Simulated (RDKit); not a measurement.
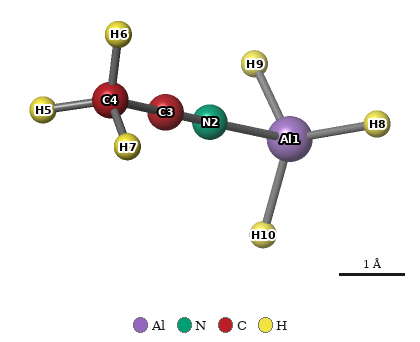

Figure 1. The input geometry (ball-and-stick view, seen at a tilt; atoms are numbered from 1 in the order of the input). Sticks mark near contacts.

**Run report: C$_{2}$H$_{6}$AlN, property calculation**

- system: C$_{2}$H$_{6}$AlN (Al(NCMe)H3)
- method: EHT (RDKit 2026.09.1)

The geometry comes from this level: GFN2-xTB.

Input file (run.py)
```python
import json
import numpy as np
from rdkit import Chem
from rdkit.Chem import AllChem
from rdkit.Chem import rdDetermineBonds
from rdkit.Chem import rdEHTTools

mol = Chem.MolFromXYZFile("mol.xyz")
symbols = [a.GetSymbol() for a in mol.GetAtoms()]
start = mol.GetConformer().GetPositions().copy()

ok, res = rdEHTTools.RunMol(mol, keepOverlapAndHamiltonianMatrices=True)
if not ok:
    raise RuntimeError("the extended Hueckel run failed")
eps = np.array(res.GetOrbitalEnergies())
nel = res.numElectrons
homo = (nel + 1) // 2 - 1
print(f"{res.numOrbitals} orbitals, {nel} valence electrons, sum of one-electron energies {res.totalEnergy:.4f} eV")
for i in range(max(0, homo - 3), min(len(eps), homo + 4)):
    print(f"{i + 1:4d} {eps[i]:10.4f} eV", "(HOMO)" if i == homo else "(LUMO)" if i == homo + 1 else "")
q = np.array(res.GetAtomicCharges())
print("Mulliken charges:", " ".join(f"{a}{i + 1}={c:+.3f}" for i, (a, c) in enumerate(zip(symbols, q))))
op = res.GetReducedOverlapPopulationMatrix()
pairs = [(k, i, op[i * (i + 1) // 2 + k]) for i in range(len(symbols)) for k in range(i) if abs(op[i * (i + 1) // 2 + k]) > 0.1]
print("reduced overlap populations above 0.1")
for k, i, p in pairs:
    print(f"  {symbols[k]}{k + 1}-{symbols[i]}{i + 1} {p:7.3f}")
json.dump(dict(symbols=symbols, start=start.tolist(), energy=res.totalEnergy * 23.060548, homo=eps[homo], lumo=eps[homo + 1] if homo + 1 < len(eps) else None, orbital_energies=eps.round(4).tolist(), charges_mulliken=q.tolist(), bond_orders=[[k + 1, i + 1, round(p, 4)] for k, i, p in pairs], nel=nel), open("results.json", "w"))
```

File mol.xyz
```
10

Al     0.000310     0.006500    -2.379560
N     -0.030830     0.004850    -0.394340
C     -0.013770     0.000190     0.750820
C      0.003440    -0.006390     2.173660
H     -1.019040    -0.040950     2.550250
H      0.493030     0.897730     2.535930
H      0.549840    -0.881010     2.526910
H      1.560420     0.007590    -2.557000
H     -0.772820     1.352910    -2.602760
H     -0.770580    -1.341420    -2.603900
```

Run on 1 thread of Intel Xeon (Sapphire Rapids), 16 GiB of memory available, shared host.

Launched with:
```bash
python run.py
```

The program's output
```
22 orbitals, 22 valence electrons, sum of one-electron energies -387.3827 eV
   8   -14.6511 eV
   9   -14.1163 eV
  10   -14.1132 eV
  11   -14.0486 eV (HOMO)
  12    -7.7311 eV (LUMO)
  13    -7.7305 eV
  14     0.4677 eV
Mulliken charges: Al1=+1.051 N2=-0.666 C3=+0.771 C4=+0.017 H5=+0.055 H6=+0.055 H7=+0.055 H8=-0.447 H9=-0.446 H10=-0.446
reduced overlap populations above 0.1
  Al1-N2   0.378
  N2-C3   1.721
  C3-C4   0.895
  C4-H5   0.763
  C4-H6   0.763
  C4-H7   0.763
  Al1-H8   0.634
  Al1-H9   0.635
  Al1-H10   0.635
```

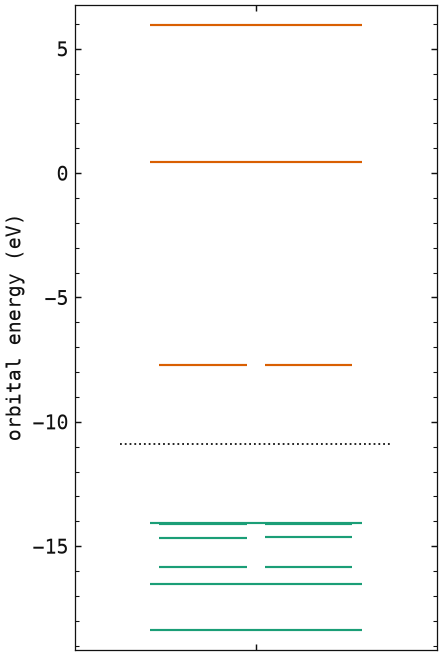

Figure 2. Orbital energies near the frontier; the dotted line parts filled from empty levels, and levels within 0.02 eV of each other stand side by side. Highest filled −14.05 eV, lowest empty −7.73 eV, 6.32 eV apart.

Summary

```csv
quantity,value
outcome,converged
total energy,−14.236050 hartree
HOMO,−14.05 eV
LUMO,−7.73 eV
peak memory,0.074 GiB
```

Run time: the RDKit run behind this (10 atoms in its input) needed 0.18 s of wall time on one thread of Intel Xeon Platinum 8488C (Sapphire Rapids). The machine was shared with other jobs, which can slow a run.
